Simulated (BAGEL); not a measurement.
# HF/3-21G (density fitting with qzvpp-jkfit) run of CH3Na (SMILES [CH3][Na])

Aim: the vertical ionisation energy of CH3Na at HF/3-21G (density fitting with qzvpp-jkfit), from 2 runs. 

The results are computed with BAGEL 1.2.2.

**1. The system as given**

CH3Na has 5 atoms, charge 0, and is taken as a singlet. SMILES: `[CH3][Na]`. The shape is that of a PBE0-D4/def2-TZVP optimisation.

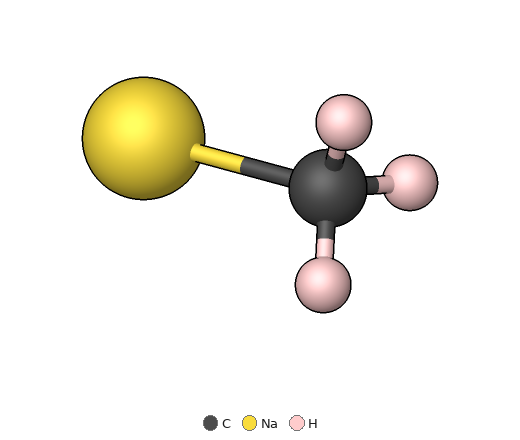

Viewed from a chosen angle; carbon dark grey, sodium yellow, hydrogen pink.

**2. The energy at HF/3-21G (density fitting with qzvpp-jkfit)**

Contents of hf.json:

```json
{ "bagel" : [

{
  "title" : "molecule",
  "basis" : "3-21g",
  "df_basis" : "qzvpp-jkfit",
  "angstrom" : true,
  "geometry" : [
    { "atom" : "C", "xyz" : [      -0.098700,      -0.066600,      -0.202600 ] },
    { "atom" : "Na", "xyz" : [       0.994600,       0.455400,       1.752700 ] },
    { "atom" : "H", "xyz" : [      -0.020200,      -1.138000,      -0.414200 ] },
    { "atom" : "H", "xyz" : [      -1.160000,       0.192900,      -0.132200 ] },
    { "atom" : "H", "xyz" : [       0.334200,       0.482600,      -1.045000 ] }
  ]
},

{ "title" : "hf" },

{ "title" : "print", "file" : "orbitals.molden", "orbitals" : true }

]}
```

Command:

```console
$ BAGEL_NUM_THREADS=1 BAGEL hf.json > hf.out
```

Output:

```text
* using 1 threads per process

  ===============================================================
  ===============================================================

  *** Geometry ***

  { "atom" : "C", "xyz" : [     -0.186516,     -0.125856,     -0.382859 ] },
  { "atom" : "Na", "xyz" : [      1.879522,      0.860581,      3.312123 ] },
  { "atom" : "H", "xyz" : [     -0.038172,     -2.150508,     -0.782725 ] },
  { "atom" : "H", "xyz" : [     -2.192082,      0.364528,     -0.249822 ] },
  { "atom" : "H", "xyz" : [      0.631546,      0.911982,     -1.974764 ] },

  Number of auxiliary basis functions:      241

  Since a DF basis is specified, we compute 2- and 3-index integrals:
    o Being stored without compression. Storage requirement is 0.002 GB

  Number of basis functions:       28
  Number of electrons      :       20

    * METHOD: MOLECULE                             0.04

  *** RHF ***

  === Nuclear Repulsion ===
    30.8526849987

      * DIIS with orbital gradients will be used.

  === RHF iteration (3-21g) ===
      0       -200.09883322          0.03918624           0.00
      1       -200.17534128          0.02008154           0.00
      2       -200.19901569          0.00176579           0.00
      3       -200.19977522          0.00071653           0.00
      4       -200.19990072          0.00013426           0.00
      5       -200.19990829          0.00002112           0.00
      6       -200.19990862          0.00000313           0.00
      7       -200.19990863          0.00000081           0.00
      8       -200.19990863          0.00000023           0.00
      9       -200.19990863          0.00000011           0.00
     10       -200.19990863          0.00000002           0.00
     11       -200.19990863          0.00000000           0.00
    * SCF iteration converged.

    * Permanent dipole moment:
           (   -1.163388,    -0.555485,    -2.080638) a.u.

    * METHOD: HF                                   0.08

    * METHOD: PRINT                                0.00

  ===============================================================
```

Run time: 0.24 s. Hardware: 1 thread of Arm Neoverse V1, shared host.

**3. The doublet cation**

Contents of input.json:

```json
{ "bagel": [

{
  "title": "molecule",
  "basis": "3-21g",
  "df_basis": "qzvpp-jkfit",
  "angstrom": true,
  "geometry": [
    { "atom": "C", "xyz": [   -0.098700,   -0.066600,   -0.202600 ] },
    { "atom": "Na", "xyz": [    0.994600,    0.455400,    1.752700 ] },
    { "atom": "H", "xyz": [   -0.020200,   -1.138000,   -0.414200 ] },
    { "atom": "H", "xyz": [   -1.160000,    0.192900,   -0.132200 ] },
    { "atom": "H", "xyz": [    0.334200,    0.482600,   -1.045000 ] }
  ]
},
{ "title": "uhf", "charge": 1, "nopen": 1 },
{ "title": "print", "file": "orbitals.molden", "orbitals": true }

]}
```

Command:

```console
$ BAGEL_NUM_THREADS=1 BAGEL input.json > input.out
```

Output:

```text
* using 1 threads per process

  ===============================================================
  ===============================================================

  *** Geometry ***

  { "atom" : "C", "xyz" : [     -0.186516,     -0.125856,     -0.382859 ] },
  { "atom" : "Na", "xyz" : [      1.879522,      0.860581,      3.312123 ] },
  { "atom" : "H", "xyz" : [     -0.038172,     -2.150508,     -0.782725 ] },
  { "atom" : "H", "xyz" : [     -2.192082,      0.364528,     -0.249822 ] },
  { "atom" : "H", "xyz" : [      0.631546,      0.911982,     -1.974764 ] },

  Number of auxiliary basis functions:      241

  Since a DF basis is specified, we compute 2- and 3-index integrals:
    o Being stored without compression. Storage requirement is 0.002 GB

  Number of basis functions:       28
  Number of electrons      :       20

    * METHOD: MOLECULE                             0.04

  *** Open-shell HF ***

  === Nuclear Repulsion ===
    30.8526849987

      * DIIS with orbital gradients will be used.

  === UHF iteration (3-21g) ===
      0       -199.99701352          0.03212610           0.00
      1       -200.01356141          0.00669430           0.01
      2       -200.01480762          0.00262744           0.01
      3       -200.01508139          0.00089380           0.01
      4       -200.01519033          0.00028981           0.01
      5       -200.01523630          0.00004541           0.01
      6       -200.01524350          0.00001353           0.01
      7       -200.01524446          0.00000674           0.01
      8       -200.01524473          0.00000097           0.01
      9       -200.01524474          0.00000007           0.01
     10       -200.01524474          0.00000002           0.01
     11       -200.01524474          0.00000001           0.01
    * SCF iteration converged.

    * S^2 (UHF) is 0.7564

    * Permanent dipole moment:
           (   -0.691155,    -0.329995,    -1.236073) a.u.

    * METHOD: UHF                                  0.11

    * METHOD: PRINT                                0.00

  ===============================================================
```

Run time: 0.26 s. Hardware: 1 thread of Arm Neoverse V1, shared host.

**4. Summary of results**

At HF/3-21G (density fitting with qzvpp-jkfit):

| quantity | value |
| --- | --- |
| singlet CH3Na: total energy | -200.19991 Eh |
| singlet CH3Na: dipole moment | 6.22 D |
| singlet CH3Na: HOMO energy | -6.57 eV |
| singlet CH3Na: LUMO energy | 0.15 eV |
| singlet CH3Na: HOMO–LUMO gap | 6.71 eV |
| doublet cation: total energy | -200.01524 Eh |
| doublet cation: ⟨S²⟩ | 0.756 |
| vertical ionisation energy (to the doublet cation) | 5.025 eV |

In words: The vertical ionisation energy comes to 5.02 eV (116 kcal/mol). −ε(HOMO) before ionisation, 6.57 eV, is 1.54 eV above this ionisation energy.
